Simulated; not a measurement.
## Electronic structure of C$_{4}$H$_{7}$N in real space

| atom | x (Å) | y (Å) | z (Å) |
| --- | --- | --- | --- |
| C | -1.1965 | 1.6449 | -0.0254 |
| N | 0.0045 | 1.2203 | 0.1022 |
| C | 0.2396 | -0.1708 | 0.1507 |
| C | -0.3719 | -0.9736 | 1.0501 |
| C | 1.3068 | -0.6362 | -0.8066 |
| H | -1.3849 | 2.7284 | -0.0040 |
| H | -2.0699 | 0.9735 | -0.1482 |
| H | -0.1052 | -2.0305 | 1.1331 |
| H | -1.0991 | -0.5765 | 1.7641 |
| H | 2.2367 | -0.0615 | -0.6523 |
| H | 0.9962 | -0.4651 | -1.8536 |
| H | 1.5205 | -1.7082 | -0.6760 |

Theory: RKS PBE-D4/6-31G*.

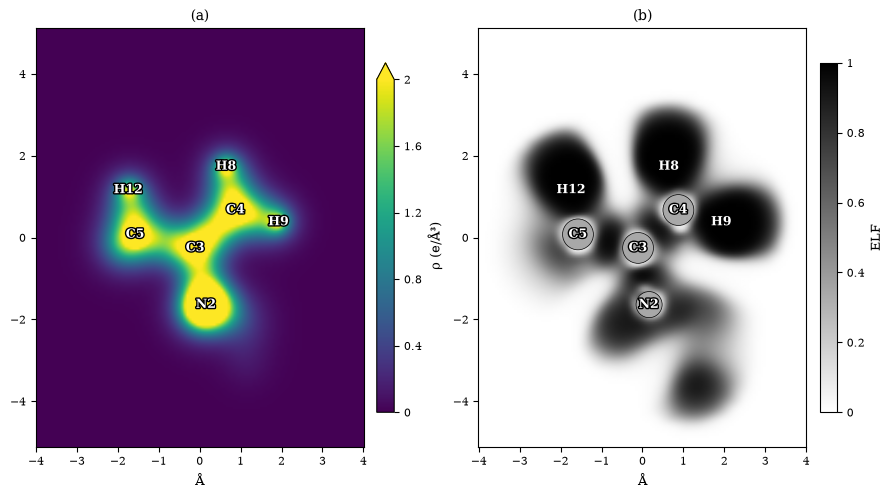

Figure 1. (a) total electron density; (b) electron localisation function on the plane of atoms C3, C4 and H9. Grey discs cover the atomic cores in the ELF map.

Read the bonding off the picture.

- Atoms in the plane: N, C and H.
- C–C (1.35 Å): ρ is about 2.2 e/Å³ halfway; the ELF peaks at about 0.90 between the atoms (a covalent bond).
- C–H (1.09 Å): ρ is about 1.9 e/Å³ halfway; the ELF climbs to about 1 towards the hydrogen, as it does in any bond to H; an ordinary covalent bond to hydrogen.
- C–N (1.41 Å): the density is about 2.1 e/Å³ at the midpoint; the ELF peaks at about 0.95 between the atoms; a shared electron pair.
- C–C (1.51 Å): the density is about 1.7 e/Å³ at the midpoint; the ELF peaks at about 0.95 between the atoms; localised, covalent bonding.
- The ELF also peaks beside N2, away from the bonds: lone-pair regions.

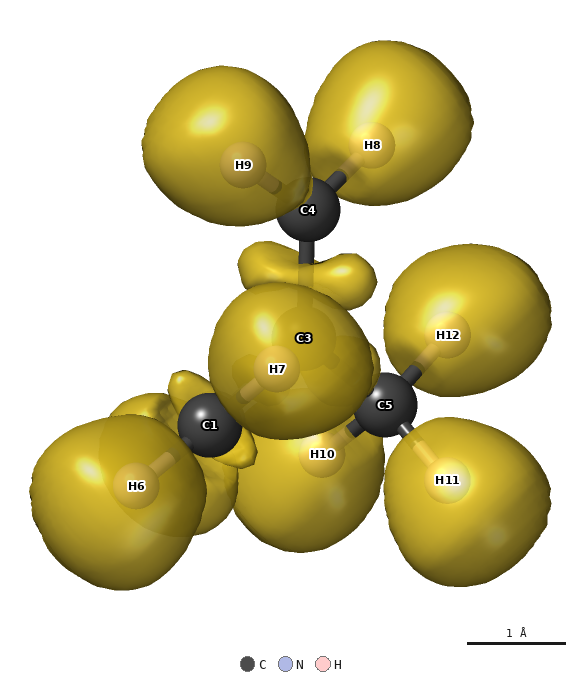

Figure 2. Isosurface of the electron localisation function at 0.85 (yellow), seen at an oblique angle. Core shells and regions of very low density are left out.

Describe the localisation domains.

The ELF exceeds this value in two regions between bonded C–C atoms (shared pairs), two regions between bonded C–N atoms (shared pairs), seven regions around hydrogen nuclei and one lobe on N, pointing away from the bonds (lone pairs).


C–N (1.28 Å): the ELF peaks at about 0.90 between the atoms; localised, covalent bonding.

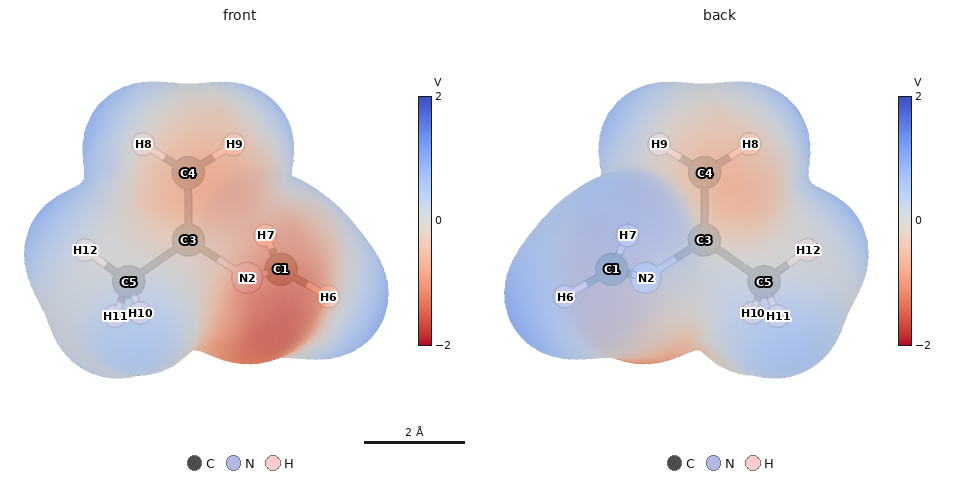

Figure 3. The electrostatic potential painted on the density surface at 0.002 e/bohr³, seen from the front and from behind; red is negative and blue positive.

Describe the electrostatic potential map.

The most negative region (about −1.5 V) lies over N2, the most positive (about +0.9 V) over H6 and H8. N2 is a likely acceptor of a hydrogen bond.

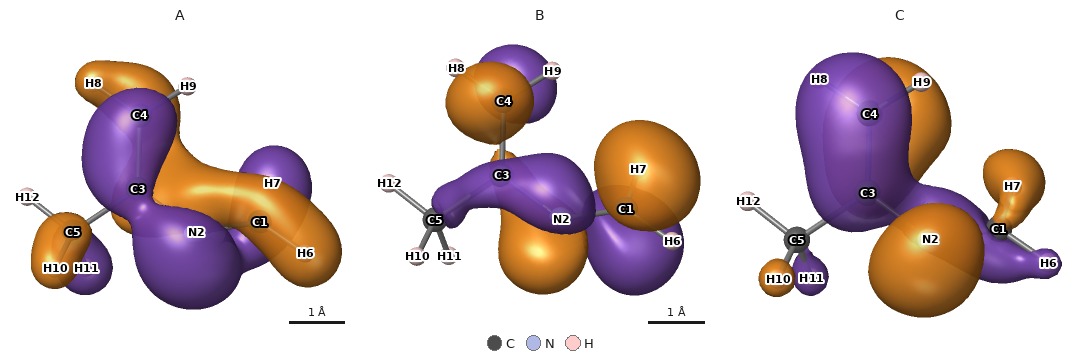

Figure 4. Three frontier orbitals at ±0.1 Å⁻³ᐟ² (orange and purple are the two phases), in no order.

Which picture is the HOMO−1, the HOMO and the LUMO?

A is the HOMO−1 (−6.47 eV). Its weight (Hirshfeld) is mainly on N2 (about 35 %), C3 (about 20 %), C1 (about 15 %) and C4 (about 15 %). C is the HOMO (−5.27 eV). By Hirshfeld shares it lies mainly on C4 (about 35 %), N2 (about 30 %), C3 (about 20 %) and C1 (about 5 %). B is the LUMO (−1.59 eV). It lies mainly on C1 (about 40 %), N2 (about 30 %), C4 (about 10 %) and C3 (about 5 %); π-antibonding (π*) across C1–N2.

What is the HOMO–LUMO gap?

3.68 eV between the orbital energies.

Cost: the PBE-D4/6-31G* relaxation behind this (12 atoms in its input) needed 24 s of wall time on 2 threads of Arm Neoverse V2, with a peak memory of 0.18 GiB. Command: `dft run input.yaml --threads 2 --pin off --max-ram 3072MiB --backend cpu --events-out ev --progress --plain --runs-dir out`. The host was shared, and the program was a development build.
